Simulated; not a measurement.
# TiW2N3: single-point calculation

The run: single-point calculation of TiW2N3 (12 atoms in the cell). Method and program: DFT PBE, scalar-relativistic, plane waves, PAW, no spin polarisation.

The structure was made by a generator, so it may or may not be a known phase. Figures and captions count atoms from 1; the log counts them from 0 in places.

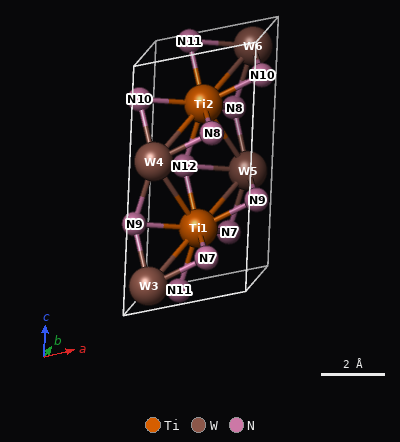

*The input geometry (ball-and-stick view of the cell of the calculation, seen slightly off an axis; atoms are numbered from 1 in the order of the input). An atom can appear more than once, as a periodic image.*

Near neighbours in the periodic cell (some may lie outside the picture): Ti has 6 N at 2.17 Å and 8 W at 2.79 to 2.87 Å; W has 6 N at 2.16 to 2.19 Å, 4 Ti at 2.79 to 2.87 Å and 4 W at 2.85 to 2.87 Å; N has 2 Ti at 2.17 Å and 4 W at 2.16 to 2.19 Å.

## Input file
```yaml
crystal:
  lattice:
    - [2.4837741419, 1.4340076695, 2.8139993005]
    - [-2.4837741419, 1.4340076695, 2.8139993005]
    - [0.0, -5.7360306777, 5.627998601]
  atoms:
    - { symbol: Ti, position: [0.5, 0.5, 0.25] }
    - { symbol: Ti, position: [0.5, 0.5, 0.75] }
    - { symbol: W, position: [0.1689173193, 0.1689173193, 0.0844586597] }
    - { symbol: W, position: [0.1689173193, 0.1689173193, 0.5844586597] }
    - { symbol: W, position: [0.8310826807, 0.8310826807, 0.4155413403] }
    - { symbol: W, position: [0.8310826807, 0.8310826807, 0.9155413403] }
    - { symbol: "N", position: [0.666000957, 0.0, 0.1669995215] }
    - { symbol: "N", position: [0.666000957, 0.0, 0.6669995215] }
    - { symbol: "N", position: [1.0, 0.333999043, 0.3330004785] }
    - { symbol: "N", position: [1.0, 0.333999043, 0.8330004785] }
    - { symbol: "N", position: [0.333999043, 0.666000957, 0.0] }
    - { symbol: "N", position: [0.333999043, 0.666000957, 0.5] }
basis:
  ecutwfc: 420
kpoints:
  mp_grid: { grid: [6, 6, 4] }
hamiltonian:
  xc: pbe
scf:
  occupations: { method: gaussian, width: 0.2 }
  lower_state_search: "off"
output:
  forces: true
  stress: true
  eigenvalues: true
```

Hardware: 1 thread of Intel Xeon @ 2.50GHz (Skylake/Cascade Lake), 189 GiB of memory available, shared host.

Run as:
```bash
dft run input.yaml --threads 1 --pin off --max-ram 2560MiB --backend cpu --events-out ev --progress --plain --runs-dir out
```

## Output
```
Engine: dft, x86_64-unknown-linux-gnu
Pseudopotentials: kind: paw
Pseudopotential: Ti, paw, valence charge 12, recommended cutoff 420 eV (normal), Ti.paw
Pseudopotential: W, paw, valence charge 14, recommended cutoff 420 eV (normal), W.paw
Pseudopotential: N, paw, valence charge 5, recommended cutoff 420 eV (normal), N.paw
Functional definition: PBE
  parameter kappa = 0.804
  parameter beta = 0.06672455060314922
  exchange = pbe_x(kappa = kappa, mu = beta*pi^2/3)
  correlation = pbe_c(beta = beta)
Crystal: 12 atoms, lattice volume = 120.273 Å³
Basis set: ecut = 420 eV, 2371 PW (Γ), exchange–correlation on 54×54×108 points (8 copies of the dense FFT grid, shifted against one another)
Bands: 67, of which v1, the nominal top of the filled ones, is band 55 counted from 1 (54 counted from 0)
Symmetry: 4 space group operations
Space group: R32 (ITA 155), of the structure as read, at distance tolerance 4.9e-5 Å
k-points: 47 of 144 (time reversal used)
Non-local potential: Ti, projectors of the file, l = 0: 3, l = 1: 2, l = 2: 3, l = 3: 1
Non-local potential: W, projectors of the file, l = 0: 3, l = 1: 2, l = 2: 2, l = 3: 1
Non-local potential: N, projectors of the file, l = 0: 2, l = 1: 2, l = 2: 1
PAW form: soft (Blöchl's): semilocal exchange-correlation on the pseudo side does not see the compensation charge
PAW one-centre angular grid: Ti, 590 points (default); XC on 64 Gauss nodes
PAW one-centre angular grid: W, 590 points (default); XC on 64 Gauss nodes
PAW one-centre angular grid: N, 110 points (default); XC on 64 Gauss nodes
Initial density: superposition of atomic densities (neutral atoms: chi_scale 0, normalization atom), corrected by the library's trained network
Initial wavefunctions: pseudopotential atomic-orbital guess
Functional: x = pbe(κ = 0.804, μ = 0.2195149727645171), c = pbe(β = 0.06672455060314922)
SCF iter   1: F=—  HF=-48852.020059 eV  |F-HF|=—  |Δ(HF+E_count)|=         —  Δρ=1.80e-2  dr2=5.62e-1  ethr=1.77e-3  ⟨swp⟩=4.3  Hψ=11504  notcnv=0
preconditioner: auto → Kerker (q_TF=auto, 2.688 Å⁻¹)  [metal: Δε(μ)=0.006 eV  Ē_g=9.102 eV  σ=0.200 eV  W_gap=0.02  n_scr=44 (ndim 8)  ℏωp=26.7 eV  f_vac=0.000  D(μ)=4.28/eV (n_scr^D=36)]
SCF iter   2: F=—  HF=-48851.965816 eV  |F-HF|=—  |Δ(HF+E_count)|=   5.42e-2  Δρ=7.67e-3  dr2=1.10e-1  ethr=5.11e-4  ⟨swp⟩=1.5  Hψ=3728  notcnv=0  defer=39
SCF iter   3: F=—  HF=-48851.955939 eV  |F-HF|=—  |Δ(HF+E_count)|=   9.88e-3  Δρ=1.65e-3  dr2=4.38e-3  ethr=1.00e-4  ⟨swp⟩=2.0  Hψ=3544  notcnv=0  defer=39
SCF iter   4: F=—  HF=-48851.955566 eV  |F-HF|=—  |Δ(HF+E_count)|=   3.73e-4  Δρ=3.18e-4  dr2=1.12e-4  ethr=3.98e-6  ⟨swp⟩=2.0  Hψ=4129  notcnv=0  defer=39
SCF iter   5: F=—  HF=-48851.955576 eV  |F-HF|=—  |Δ(HF+E_count)|=   9.55e-6  Δρ=7.12e-5  dr2=6.16e-6  ethr=1.02e-7  ⟨swp⟩=2.1  Hψ=4259  notcnv=0  defer=39
SCF iter   6: F=—  HF=-48851.955906 eV  |F-HF|=—  |Δ(HF+E_count)|=   3.30e-4  Δρ=1.76e-5  dr2=2.71e-7  ethr=5.60e-9  ⟨swp⟩=2.3  Hψ=4938  notcnv=0  defer=144
SCF iter   7: F=-48851.955906 eV  HF=-48851.955906 eV  |F-HF|=2.61e-8  |Δ(HF+E_count)|=   8.16e-8  Δρ=4.40e-6  dr2=3.88e-8  ethr=9.09e-11  ⟨swp⟩=11.5  Hψ=13024  notcnv=0
SCF 1 converged in 7 iterations: F = -48851.955906 eV  dr2 = 3.88e-8
  greatest PAW one-centre occupation: 1.000 electrons in one spin orbital (limit 2), on the W atom at site 5 (counted from 0), in its partial waves of l = 0
```

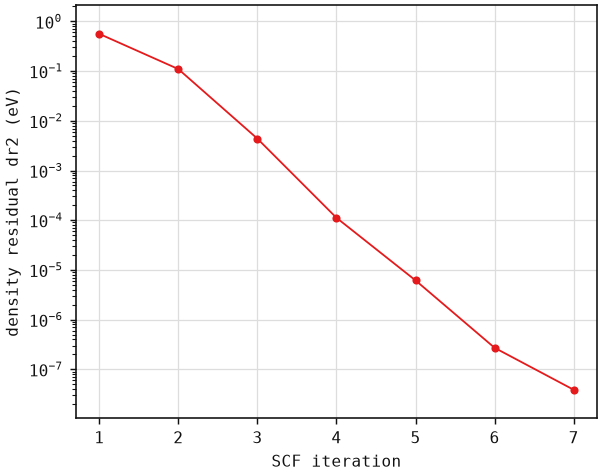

*Convergence of the self-consistent field: density residual dr2 against the SCF iteration.*

The residual falls at every step.

```
SCF converged after 7 iterations
Free energy (F): -48851.955906 eV
Harris-Foulkes:  -48851.955906 eV  (|F-HF|=2.61e-8)
Internal energy: -48851.871892 eV  (E = F + TS)
E sigma→0 (E₀):  -48851.913899 eV
Entropy (-TS):   -0.084014 eV (-7.001 meV/atom)
Fermi energy:    20.921249 eV
--- Per-component energies (eV) ---
  E_band       = -377.136202
  E_kinetic    = 3147.808235
  E_local      = -4406.909266  (includes V_loc(G=0)·N_el)
  E_nonlocal   = 283.872975
  E_hartree    = 1610.608262
  E_xc         = -1630.849265
  E_vxc        = -1668.183217  (∫ρ·V_xc dr)
  E_paw        = -37107.356829  (= ΣΔE_a)
  E_vpaw       = -954.943201  (= ΣTr[D̂ρ^β])
  E_aug_tail   = 0.000578  (compensation charges beyond the density's cutoff)
  E_ewald      = -10749.046583
  E_smearing   = -0.084014  (= −TS)
  E_closure    = -0.000000  (closes the sum)
  Σ components = -48851.955906   (vs F -48851.955906, Δ=0.00e0)
--- Forces (eV/Å), atoms counted from 1 ---
  atom   1  Ti    -0.00414518     0.00000000     0.00000000
  atom   2  Ti    -0.00414518     0.00000000     0.00000000
  atom   3  W      0.00277618     0.00965596    -0.02675663
  atom   4  W      0.00277618     0.00965596    -0.02675663
  atom   5  W      0.00277618    -0.00965596     0.02675663
  atom   6  W      0.00277618    -0.00965596     0.02675663
  atom   7  N     -0.00625081     0.00010942    -0.00336105
  atom   8  N     -0.00625081     0.00010942    -0.00336105
  atom   9  N     -0.00625081    -0.00010942     0.00336105
  atom  10  N     -0.00625081    -0.00010942     0.00336105
  atom  11  N      0.01110711    -0.00000000     0.00000000
  atom  12  N      0.01110711    -0.00000000     0.00000000
  max |Σ_I F_I| component: 2.53e-5 eV/Å
--- Stress (GPa, compression-positive) ---
       -0.151747       0.000000       0.000000
        0.000000      -0.149858      -0.031932
        0.000000      -0.031932       0.344450
  P = ⅓ Tr σ = 0.0143 GPa (0.143 kbar)
--- Band table (eV; the first three rows and the last of 47) ---
  k-point 0: bands = ["-54.6910", "-54.6733", "-54.6372", "-54.6200", "-36.7783", "-36.7780", "-19.3048", "-19.2567", "-19.1050", "-19.0752", "-19.0744", "-19.0361", "-19.0305", "-18.9981", "-18.7771", "-18.7025", "-18.7017", "-18.6678", "-13.2465", "-13.2312", "-13.0899", "-13.0702", "-13.0691", "-13.0643", "2.1621", "3.6120", "3.9283", "4.2987", "4.5015", "4.5018", "12.2280", "12.2281", "12.6067", "13.2771", "13.2846", "13.5084", "13.5085", "13.6620", "13.9497", "13.9981", "14.8936", "15.0200", "15.0933", "15.4994", "15.4996", "15.7867", "15.8791", "15.9277", "17.1978", "17.6592", "18.2165", "19.2931", "19.2934", "19.4672", "20.7392", "21.0830", "22.6737", "22.6842", "22.7391", "22.7397", "22.8307", "22.8517", "23.1193", "23.1901", "23.1902", "23.4680", "23.6402"]
  k-point 1: bands = ["-54.6889", "-54.6768", "-54.6338", "-54.6220", "-36.7782", "-36.7781", "-19.2983", "-19.2644", "-19.1010", "-19.0802", "-19.0701", "-19.0426", "-19.0267", "-19.0057", "-18.7614", "-18.7092", "-18.6971", "-18.6726", "-13.2440", "-13.2332", "-13.0876", "-13.0731", "-13.0691", "-13.0651", "2.2984", "3.1951", "4.2250", "4.3225", "4.4385", "4.5288", "12.1080", "12.5333", "12.5857", "13.0549", "13.0963", "13.3314", "13.5620", "13.6235", "14.0585", "14.6356", "14.6542", "15.1644", "15.2995", "15.3237", "15.3700", "15.5970", "15.8832", "16.0254", "17.1724", "17.4683", "18.4102", "19.1045", "19.2693", "19.3699", "21.0579", "21.3491", "22.3444", "22.4325", "22.4793", "22.6159", "23.1073", "23.1823", "23.2602", "23.3760", "23.4297", "23.5000", "23.5667"]
  k-point 2: bands = ["-54.6835", "-54.6835", "-54.6272", "-54.6272", "-36.7782", "-36.7782", "-19.2820", "-19.2820", "-19.0909", "-19.0909", "-19.0579", "-19.0579", "-19.0176", "-19.0176", "-18.7315", "-18.7315", "-18.6845", "-18.6845", "-13.2384", "-13.2384", "-13.0811", "-13.0811", "-13.0671", "-13.0671", "2.6747", "2.6747", "4.3681", "4.3681", "4.4634", "4.4634", "12.2838", "12.2838", "12.8340", "12.8340", "13.1111", "13.1111", "13.5986", "13.5986", "14.5830", "14.5830", "14.7998", "14.7998", "15.2621", "15.2621", "15.6384", "15.6384", "15.8636", "15.8636", "17.2481", "17.2481", "18.7474", "18.7474", "19.2540", "19.2540", "21.7945", "21.7945", "21.9216", "21.9216", "22.3458", "22.3458", "23.2872", "23.2872", "23.3823", "23.3823", "23.4429", "23.4429", "23.6353"]
  k-point 46: bands = ["-54.6660", "-54.6660", "-54.6436", "-54.6436", "-36.7766", "-36.7766", "-19.3992", "-19.3992", "-19.1606", "-19.1606", "-19.0699", "-19.0699", "-18.9576", "-18.9576", "-18.7265", "-18.7265", "-18.6566", "-18.6566", "-13.2551", "-13.2551", "-13.0834", "-13.0834", "-13.0795", "-13.0795", "4.3714", "4.3714", "4.5111", "4.5111", "4.6349", "4.6349", "11.4842", "11.4842", "11.9912", "11.9912", "12.8845", "12.8845", "13.6080", "13.6080", "14.3292", "14.3292", "14.9567", "14.9567", "15.1786", "15.1786", "15.9060", "15.9060", "15.9562", "15.9562", "18.1811", "18.1811", "18.4412", "18.4412", "18.9581", "18.9581", "20.2354", "20.2354", "21.4506", "21.4506", "21.8959", "21.8959", "22.4145", "22.4145", "22.4471", "22.4471", "22.8571", "22.8571", "23.0776"]
```

## Key numbers

```json
{"quantity": "outcome", "value": "converged"}
{"quantity": "space group (tolerance 0.01 Å)", "value": "R32 (155)"}
{"quantity": "electrons treated", "value": "110"}
{"quantity": "free energy", "value": "−48851.9559 eV"}
{"quantity": "Fermi energy", "value": "20.921 eV"}
{"quantity": "gap on the k-point mesh", "value": "none (metallic)"}
{"quantity": "pressure", "value": "0.01 GPa"}
{"quantity": "largest force (length of the vector)", "value": "0.029 eV/Å"}
{"quantity": "wall time", "value": "54 s"}
{"quantity": "peak memory", "value": "0.57 GiB"}
```

## Notes

Spin–orbit coupling is left out, which matters for W.
